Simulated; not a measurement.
**GeClF₄: nudged elastic band**

- system: GeClF₄, multiplicity 2
- method: UKS PBE0-D4/def2-SVP

One setting was made poor on purpose. It belongs to a series of runs on one base structure; here: band between the two ends. Figures and captions count atoms from 1; the log counts them from 0 in places.

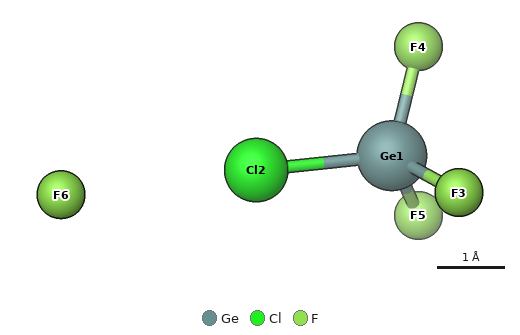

*The structure as given in the input (ball-and-stick view, seen at a tilt; atoms are numbered from 1 in the order of the input). Sticks mark near contacts.*

Bond lengths as drawn: Cl–Ge 2.10 Å and F–Ge 1.71 Å.

**Key numbers**

| quantity | value |
| --- | --- |
| outcome | converged |
| highest image above the start | 0.000 eV |
| highest image above the end | 0.166 eV |
| hardware | 4 threads of Arm Neoverse V2, 24 GiB of memory available, shared host |
| wall time | 3.9 min (CPU time 15 min) |
| peak memory | 0.6 GiB |

**Notes**

A deliberately poor setting: loose force. Whether the highest image is a saddle point, and of what order, was not checked.

**The input**
```yaml
crystal:
  periodic: [false, false, false]
  atoms:
    - { symbol: Ge, position_ang: [-0.007747, 0.0, -0.054639] }
    - { symbol: Cl, position_ang: [-0.04668, 0.0, 2.041427] }
    - { symbol: F, position_ang: [1.593103, 0.0, -0.641593] }
    - { symbol: F, position_ang: [-0.787734, 1.37599, -0.691675] }
    - { symbol: F, position_ang: [-0.787734, -1.37599, -0.691675] }
    - { symbol: F, position_ang: [0.038391, 0.0, 5.099954] }
magnetization:
  spin_polarized: true
  initial_magnetization: 1
basis:
  gaussian: { orbitals: def2-SVP }
hamiltonian:
  xc: pbe0
  dispersion: d4
neb:
  order_check: false
  images: 5
  f_tol: 0.2
  max_iterations: 60
  final_atoms:
    - { symbol: Ge, position_ang: [-0.12125861, -3.0e-08, 0.31819275] }
    - { symbol: Cl, position_ang: [-1.2046339, 1.1e-07, 2.14145635] }
    - { symbol: F, position_ang: [1.56669343, -5.0e-08, 0.49495843] }
    - { symbol: F, position_ang: [-0.55254481, 1.38209192, -0.57838399] }
    - { symbol: F, position_ang: [-0.55254485, -1.38209208, -0.5783848] }
    - { symbol: F, position_ang: [0.86588776, 1.5e-07, 3.26396027] }
  initial_path:
    images:
      - { positions_ang: [[-0.007747, 0.0, -0.054639], [-0.04668, 0.0, 2.041427], [1.593103, 0.0, -0.641593], [-0.787734, 1.37599, -0.691675], [-0.787734, -1.37599, -0.691675], [0.038391, 0.0, 5.099954]] }
      - { positions_ang: [[-0.00476043, 0.0, -0.03642589], [-0.03189946, 0.0, 2.18428392], [1.59080711, 0.0, -0.61343584], [-0.78825008, 1.37429333, -0.64796225], [-0.78825008, -1.37429333, -0.64796225], [0.02395193, 0.0, 4.8233013]] }
      - { positions_ang: [[-0.00177386, 0.0, -0.01821279], [-0.01711891, 0.0, 2.32714085], [1.58851121, 0.0, -0.58527868], [-0.78876615, 1.37259667, -0.60424949], [-0.78876615, -1.37259667, -0.60424949], [0.00951286, 0.0, 4.54664861]] }
      - { positions_ang: [[0.00121271, 0.0, 3.2e-07], [-0.00233837, 0.0, 2.46999777], [1.58621532, 0.0, -0.55712152], [-0.78928223, 1.3709, -0.56053674], [-0.78928223, -1.3709, -0.56053674], [-0.0049262, 0.0, 4.26999591]] }
      - { positions_ang: [[-0.03961106, -1.0e-08, 0.10606446], [-0.40310355, 4.0e-08, 2.36048396], [1.57970802, -2.0e-08, -0.2064282], [-0.71036976, 1.37463064, -0.56648582], [-0.71036977, -1.37463069, -0.5664861], [0.28534512, 5.0e-08, 3.93465069]] }
      - { positions_ang: [[-0.08043484, -2.0e-08, 0.21212861], [-0.80386873, 7.0e-08, 2.25097015], [1.57320072, -4.0e-08, 0.14426511], [-0.63145729, 1.37836128, -0.57243491], [-0.63145731, -1.37836139, -0.57243545], [0.57561644, 1.0e-07, 3.59930548]] }
      - { positions_ang: [[-0.12125861, -3.0e-08, 0.31819275], [-1.2046339, 1.1e-07, 2.14145635], [1.56669343, -5.0e-08, 0.49495843], [-0.55254481, 1.38209192, -0.57838399], [-0.55254485, -1.38209208, -0.5783848], [0.86588776, 1.5e-07, 3.26396027]] }
```

Launch command:
```bash
dft run input.yaml --threads 4 --pin off --max-ram 5120MiB --backend cpu --events-out ev --progress --plain --runs-dir out
```

**Log**
```
Engine: dft, aarch64-unknown-linux-gnu
Functional definition: PBE0
  parameter a = 0.25
  parameter kappa = 0.804
  parameter beta = 0.06672455060314922
  exchange = (1 - a)*pbe_x(kappa = kappa, mu = beta*pi^2/3) + a*exact_x
  correlation = pbe_c(beta = beta)
1056 factors; integrals over basis functions are off by at most 3.2e-4 eV
mean field evaluation 1: about -79851.0967 eV, gradient 5.3e1 eV
mean field evaluation 2: about -79480.6721 eV, gradient 1.4e2 eV
mean field evaluation 4: about -79855.2622 eV, gradient 3.9e1 eV
mean field evaluation 8: about -79864.7156 eV, gradient 2.7e1 eV
mean field evaluation 16: about -79867.9184 eV, gradient 2.2e-5 eV
mean field evaluation 32: about -79867.9184 eV, gradient 1.1e-1 eV
mean field evaluation 64: about -79867.8590 eV, gradient 4.3e0 eV
mean field -79867.91849451 eV, -2935.0918682537 hartree, gradient 5.4e-11 eV, S^2 0.751109; 3 other end points of the search recorded, 0 dependent functions left out
the calculation of the forces begins
reference -79867.91851423 eV, -2935.0918689785 hartree; 43, 42 occupied and 63, 64 virtual orbitals, 1056 factors
1058 factors; integrals over basis functions are off by at most 3.6e-4 eV
mean field evaluation 96: about -79868.0682 eV, gradient 1.1e-5 eV
mean field -79868.06820383 eV, -2935.0973699696 hartree, gradient 1.1e-5 eV, S^2 0.752230; 3 other end points of the search recorded, 0 dependent functions left out
[... from here on the field's lines of each further geometry are left out, up to the last ...]
NEB iter   1: max|band force component| = 3.898e0 eV/Å  barrier→ = 1.2179 eV  barrier← = 1.3836 eV  Δτ_max = 0.2000 Å  (1014 SCF iters)
NEB iter   2: max|band force component| = 3.328e0 eV/Å  barrier→ = 0.8311 eV  barrier← = 0.9968 eV  Δτ_max = 0.2000 Å  (259 SCF iters)
NEB iter   3: max|band force component| = 2.228e0 eV/Å  barrier→ = 0.5018 eV  barrier← = 0.6675 eV  Δτ_max = 0.1951 Å  (384 SCF iters)
NEB iter   4: max|band force component| = 1.151e0 eV/Å  barrier→ = 0.1871 eV  barrier← = 0.3528 eV  Δτ_max = 0.1294 Å  (334 SCF iters)
NEB iter   5: max|band force component| = 1.006e0 eV/Å  barrier→ = 0.0042 eV  barrier← = 0.1699 eV  Δτ_max = 0.0817 Å  (400 SCF iters)
NEB iter   6: max|band force component| = 2.435e-1 eV/Å  barrier→ = 0.0019 eV  barrier← = 0.1676 eV  CI = image 1  Δτ_max = 0.1338 Å  (375 SCF iters)
NEB iter   7: max|band force component| = 3.109e-1 eV/Å  barrier→ = 0.0021 eV  barrier← = 0.1677 eV  CI = image 1  Δτ_max = 0.0672 Å  (380 SCF iters)
the calculation of the forces begins
reference -79868.04199632 eV, -2935.0964068614 hartree; 43, 42 occupied and 63, 64 virtual orbitals, 1056 factors
1056 factors; integrals over basis functions are off by at most 3.3e-4 eV
mean field evaluation 928: about -79867.8953 eV, gradient 2.7e-1 eV
mean field evaluation 960: about -79867.9169 eV, gradient 4.2e-3 eV
mean field -79867.91741247 eV, -2935.0918284895 hartree, gradient 3.2e-9 eV, S^2 0.751111; 5 other end points of the search recorded, 0 dependent functions left out
the calculation of the forces begins
reference -79867.91743200 eV, -2935.0918292071 hartree; 43, 42 occupied and 63, 64 virtual orbitals, 1056 factors
NEB iter   8: max|band force component| = 1.753e-1 eV/Å  barrier→ = 0.0004 eV  barrier← = 0.1661 eV  CI = image 1  Δτ_max = 0.0000 Å  (1112 SCF iters)
```

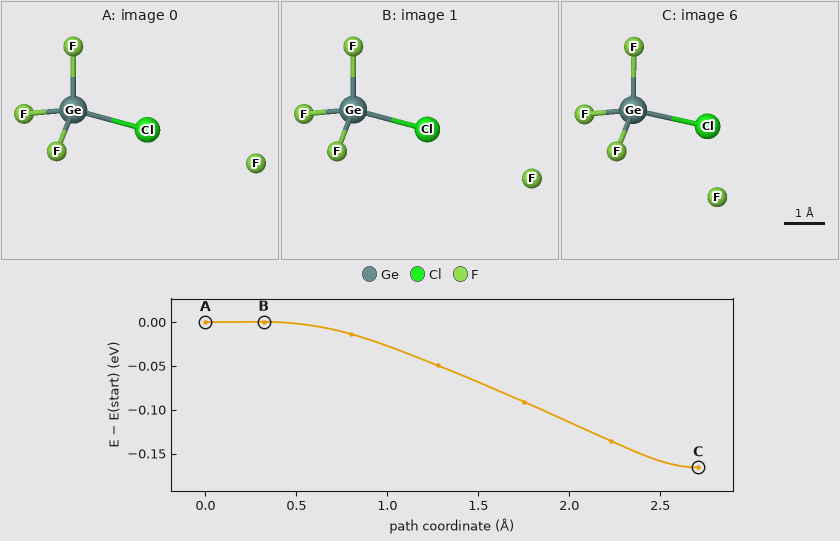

*Images of the last band (counted from 0; ball-and-stick, seen at a tilt) above the energy along the path; the line is a cubic interpolation that uses the forces.*

The highest image is number 1, 0.000 eV above the start and 0.166 eV above the end (the climbing image); the end lies 0.166 eV below the start. The path is 2.71 Å long. The band converged in 8 iterations.

```
Total energy: -79868.02790474 eV, -2935.0958890054 hartree
Atom 0 at    -0.036853     0.000000    -0.035721 Å, force     0.010993    -0.000000     0.039753 eV/Å
Atom 1 at    -0.240755     0.000000     2.051774 Å, force    -0.012489     0.000000    -0.011640 eV/Å
Atom 2 at     1.605165     0.000000    -0.492002 Å, force     0.018245     0.000000    -0.013129 eV/Å
Atom 3 at    -0.764413     1.377067    -0.727761 Å, force    -0.010200     0.003911    -0.010781 eV/Å
Atom 4 at    -0.764413    -1.377067    -0.727761 Å, force    -0.010200    -0.003911    -0.010781 eV/Å
Atom 5 at     0.202867    -0.000000     4.993269 Å, force     0.003651     0.000000     0.006579 eV/Å
Dipole moment:    -0.029220    -0.000000     0.256531 e Å
this run last wrote the band of iteration 8 to [file]
```

**The last band as extended XYZ (Å, eV, eV/Å)**
```
6
Properties=species:S:1:pos:R:3:forces:R:3 image=0 energy=-79868.02829
Ge   -0.0077    0.0000   -0.0546    0.0094   0.0000  -0.0083
Cl   -0.0467    0.0000    2.0414   -0.0054   0.0000  -0.0036
F     1.5931    0.0000   -0.6416   -0.0027   0.0000  -0.0001
F    -0.7877    1.3760   -0.6917   -0.0005  -0.0095   0.0069
F    -0.7877   -1.3760   -0.6917   -0.0005   0.0095   0.0069
F     0.0384    0.0000    5.1000   -0.0003   0.0000  -0.0017
6
Properties=species:S:1:pos:R:3:forces:R:3 image=1 energy=-79868.02789
Ge   -0.0369    0.0000   -0.0357    0.0110   0.0000   0.0398
Cl   -0.2408    0.0000    2.0518   -0.0125   0.0000  -0.0116
F     1.6052    0.0000   -0.4920    0.0182   0.0000  -0.0131
F    -0.7644    1.3771   -0.7278   -0.0102   0.0039  -0.0108
F    -0.7644   -1.3771   -0.7278   -0.0102  -0.0039  -0.0108
F     0.2029    0.0000    4.9933    0.0037   0.0000   0.0066
6
Properties=species:S:1:pos:R:3:forces:R:3 image=2 energy=-79868.04179
Ge   -0.0611    0.0000    0.0237   -0.0481   0.0000   0.1837
Cl   -0.4476    0.0000    2.0923   -0.0240   0.0000   0.0051
F     1.6073    0.0000   -0.3048    0.0915   0.0000  -0.0202
F    -0.7439    1.3777   -0.7045   -0.0188   0.0594  -0.0636
F    -0.7439   -1.3777   -0.7045   -0.0188  -0.0594  -0.0636
F     0.3908    0.0000    4.6596    0.0183   0.0000  -0.0415
6
Properties=species:S:1:pos:R:3:forces:R:3 image=3 energy=-79868.07757
Ge   -0.0948    0.0000    0.0988   -0.0115   0.0000   0.0243
Cl   -0.6142    0.0000    2.1438   -0.0590   0.0000  -0.0145
F     1.5904    0.0000   -0.1380    0.0123   0.0000   0.0326
F    -0.7373    1.3763   -0.6712    0.0081   0.0105  -0.0025
F    -0.7373   -1.3763   -0.6712    0.0081  -0.0105  -0.0025
F     0.5947    0.0000    4.2996    0.0419   0.0000  -0.0373
6
Properties=species:S:1:pos:R:3:forces:R:3 image=4 energy=-79868.11935
Ge   -0.1164    0.0000    0.1622   -0.0395   0.0000   0.0595
Cl   -0.8304    0.0000    2.1503   -0.0495   0.0000   0.0021
F     1.5808    0.0000    0.0827    0.0649   0.0000   0.0388
F    -0.6860    1.3783   -0.6574   -0.0063   0.0273  -0.0240
F    -0.6860   -1.3783   -0.6574   -0.0063  -0.0273  -0.0240
F     0.7398    0.0000    3.9815    0.0367   0.0000  -0.0524
6
Properties=species:S:1:pos:R:3:forces:R:3 image=5 energy=-79868.16393
Ge   -0.1283    0.0000    0.2354   -0.0054   0.0000   0.0138
Cl   -1.0250    0.0000    2.1510   -0.0380   0.0000   0.0001
F     1.5696    0.0000    0.3034    0.0002   0.0000   0.0388
F    -0.6271    1.3776   -0.6325    0.0095  -0.0008   0.0072
F    -0.6271   -1.3776   -0.6325    0.0095   0.0008   0.0072
F     0.8396    0.0000    3.6370    0.0244   0.0000  -0.0670
6
Properties=species:S:1:pos:R:3:forces:R:3 image=6 energy=-79868.19398
Ge   -0.1213    0.0000    0.3182    0.0081   0.0000   0.0053
Cl   -1.2046    0.0000    2.1415   -0.0012   0.0000  -0.0016
F     1.5667    0.0000    0.4950   -0.0010   0.0000   0.0014
F    -0.5525    1.3821   -0.5784   -0.0040  -0.0003  -0.0042
F    -0.5525   -1.3821   -0.5784   -0.0040   0.0003  -0.0042
F     0.8659    0.0000    3.2640    0.0021   0.0000   0.0033
```
